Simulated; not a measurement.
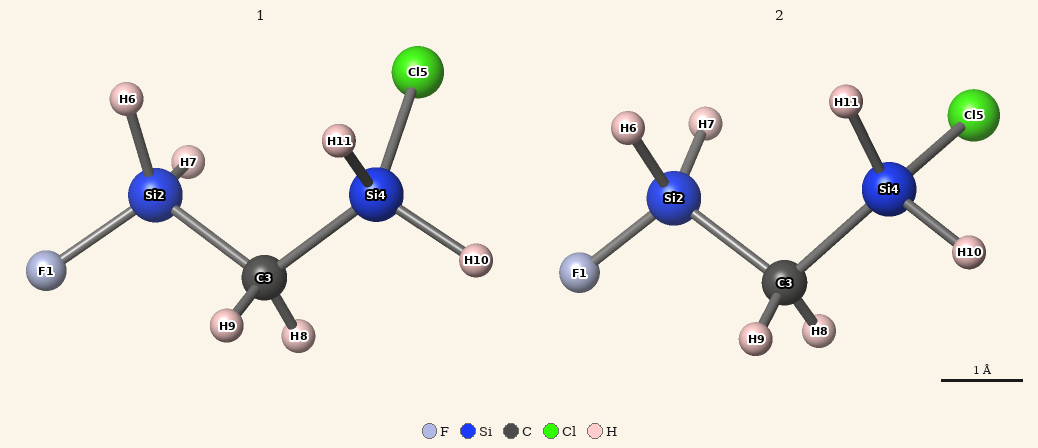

Two geometries of CH$_{6}$ClFSi$_{2}$ (coarse preliminary run), drawn at one scale. One is the start of a relaxation, the other its converged end. Style: ball-and-stick. Shown at a tilt.

All numbers below come from RKS PBE-D4/def2-SVP. (force threshold 0.03 eV/Å; at most 200 steps)

Which geometry has the lower energy?

Answer. Structure 1 is the relaxed one. The start comes from a force field. The largest move after the best rigid fit is that of Cl5, 0.76 Å. By element the largest moves are Cl 0.76 Å, H 0.71 Å, F 0.27 Å, Si 0.15 Å, C 0.09 Å. Some distances before and after: F1–Si2 1.560 → 1.645 Å, Si2–C3 1.828 → 1.884 Å, Si2–H6 1.537 → 1.501 Å, C3–H8 1.076 → 1.110 Å. Bond angles that change, for instance: Si2–C3–Si4 107.0° → 114.1°, H6–Si2–H7 106.5° → 111.5°, C3–Si4–H11 115.0° → 110.6°. Among other motions, groups turn about C3–Si4 by about 30°. The energy falls by 31.4 kJ/mol in 14 accepted moves (15 points after the start). Largest force component: 2.7 eV/Å at the start, 0.014 eV/Å at the end. The line search rejected the trial step at point 12 of the run, counted from 0. The forces were under the threshold at step 11 (counted from 0), but the run went on from there.

The run behind this (11 atoms in its input) took 17 s on 4 threads of Arm Neoverse V2. The command was `dft run in.yaml --threads 4 --pin off --events-out ev --progress --plain --max-ram 10444MiB`. The host was shared with other jobs. The program was a development build.
